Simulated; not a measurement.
# Pair distribution of amorphous germanium

Amorphous germanium at 5.23 g/cm³. 61 atoms were melted at 3500 K with Tersoff's potential (1989) and cooled to 300 K at 6 K/ps, then annealed at 1300 K for 20 ps. After that the atoms were relaxed with PBE in the fixed cell. The density was set from the start. At this density PBE finds a pressure of 3.4 GPa: the cell would rather grow. g(r) compares the number of pairs at each distance with that of a uniform spread of atoms, here smoothed by 0.05 Å.

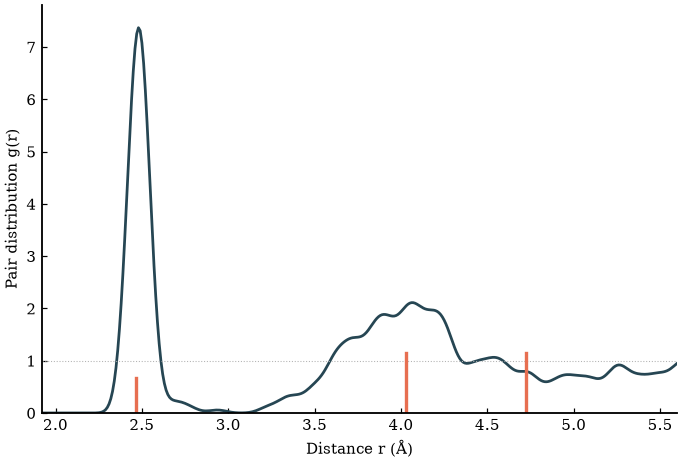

The Ge–Ge bonds average 2.50 Å, with a spread of 0.07 Å. Any cutoff between 2.95 and 3.21 Å counts the same neighbours: 4.07 for each Ge atom on average. Bars mark the neighbour shells that the diamond structure has at this density, taller where they hold more atoms. The second peak, at 4.1 Å, stands near the second shell but is broad; the third shell, at 4.7 Å, has no peak of its own. Beyond 5.6 Å, half the width of the box, the cell's own copies would show.

Values given without a source come from calculations.

Run time: 2 min on 4 threads of AMD EPYC 9R14 (Zen 4), shared host (relaxation of atoms, PBE, Ge, 61 atoms, k-mesh 1×1×1, cutoff 420 eV).
